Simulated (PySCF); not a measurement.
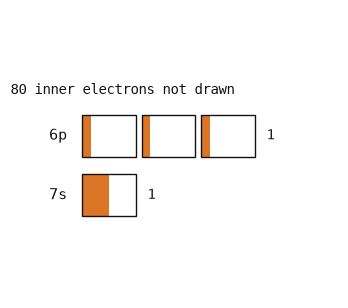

*The outer shells of the nominal configuration: a box for each of the 2l + 1 orbitals, shaded by the share of the shell that is filled, with the electron count at the right.*

Bi⁺: atomic calculation

- system: Bi⁺, configuration 1s2 2s2 2p6 3s2 3p6 3d10 4s2 4p6 4d10 4f14 5s2 5p6 5d10 6s2 6p1 7s1, multiplicity 1.
- method: unrestricted HF, ANO-RCC-VTZP, spin-free X2C-1e, Gaussian nucleus (PySCF)

**Input file**
```python
from pyscf import gto, scf, dft, mp, cc
import basis_set_exchange as bse
mol = gto.M(atom="Bi 0 0 0", charge=1, spin=0, symmetry="D2h",
            basis=gto.basis.parse(bse.get_basis("ANO-RCC-VTZP", elements=["Bi"], fmt="nwchem")),
            nucmod="G")
mf = scf.UHF(mol).sfx2c1e()
mf.irrep_nelec = {'Ag': (12, 13), 'B1g': (3, 3), 'B2g': (3, 3), 'B3g': (3, 3), 'Au': (1, 1), 'B1u': (6, 6), 'B2u': (7, 6), 'B3u': (6, 6)}
mf.kernel()
```

The script is an equivalent of what the driver set up; the driver started from orbitals of its own, so the log can be shorter than this script's would be, and it computed the properties (radii, ⟨L²⟩, response) afterwards. It held the occupations shell by shell, which the script's counts by irreducible representation don't always enforce.

**Log (extracts)**
```
damping factor = 0
level_shift factor = 0
DIIS = <class 'pyscf.scf.diis.CDIIS'>
diis_start_cycle = 1
diis_space = 10
diis_damp = 0
SCF conv_tol = 1e-09
SCF conv_tol_grad = None
number electrons alpha = 41  beta = 41
cycle= 1 E= -21527.7059478569  delta_E= -0.00352  |g|= 0.018  |ddm|= 0.0708
cycle= 2 E= -21527.7063511505  delta_E= -0.000403  |g|= 0.00643  |ddm|= 0.0285
cycle= 3 E= -21527.7064425419  delta_E= -9.14e-05  |g|= 0.00151  |ddm|= 0.0196
cycle= 4 E= -21527.7064512021  delta_E= -8.66e-06  |g|= 0.000655  |ddm|= 0.00634
cycle= 5 E= -21527.7064528415  delta_E= -1.64e-06  |g|= 0.000278  |ddm|= 0.0032
cycle= 6 E= -21527.7064529913  delta_E= -1.5e-07  |g|= 3.65e-05  |ddm|= 0.00114
cycle= 7 E= -21527.706452994  delta_E= -2.72e-09  |g|= 4.23e-06  |ddm|= 0.000144
cycle= 8 E= -21527.706452994  delta_E= -2.55e-11  |g|= 4.94e-07  |ddm|= 6.27e-06
converged SCF energy = -21527.706452994  <S^2> = 1.0062654  2S+1 = 2.2416649
```

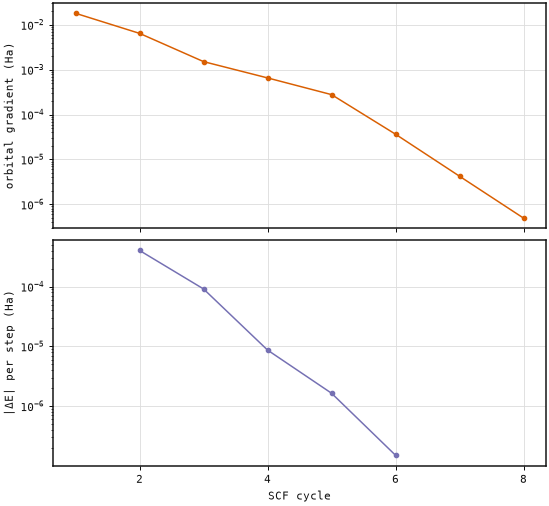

*Convergence: orbital gradient and change of the energy from step to step (the smallest changes aren't drawn) against the SCF cycle.*

The residual falls at every step. It goes from 0.018 to 4.9×10⁻⁷ in 8 steps.

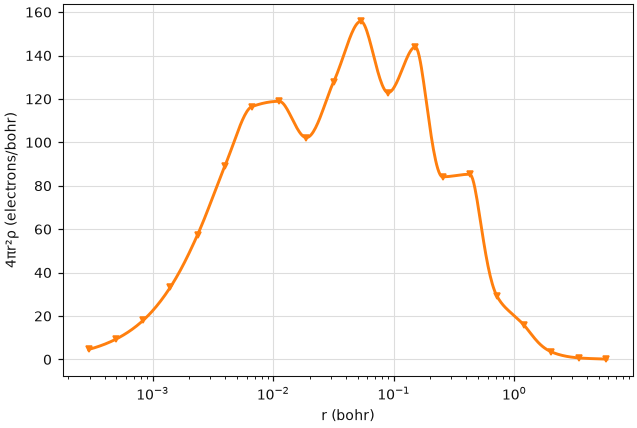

*Spherically averaged radial density 4πr²ρ of the mean field; markers are the stored points, which are sparse, and the line is a monotone interpolation between them.*

The largest stored value is 156 electrons/bohr at r = 0.053 bohr. Root-mean-square radii of the shells: 5s 0.890, 5p 1.01, 5d 1.31, 6s 2.26, 6p 2.91, 7s 4.79 bohr.

**Results in brief**

| quantity | value |
| --- | --- |
| outcome | converged |
| total energy | −21527.7065 hartree |
| ⟨S²⟩ | 1.006 |
| ⟨L²⟩ | 2.05 |
| SCF iterations | 8 |
| hardware | 1 CPU thread, shared host |
| CPU time | 2.9 s (integrals apart) |

**Remarks**

The driver held the occupations shell by shell, and empty p levels lie below the filled 7s. Radii and densities are those of the two-component orbitals, without the picture-change correction, so the innermost s shells come out slightly too small (about 1 % for 1s near Z = 40, more for heavier atoms). This is not the ground configuration of the species. ⟨S²⟩ is 1.01 where a pure state of this multiplicity has 0.00, so the determinant is spin-contaminated.
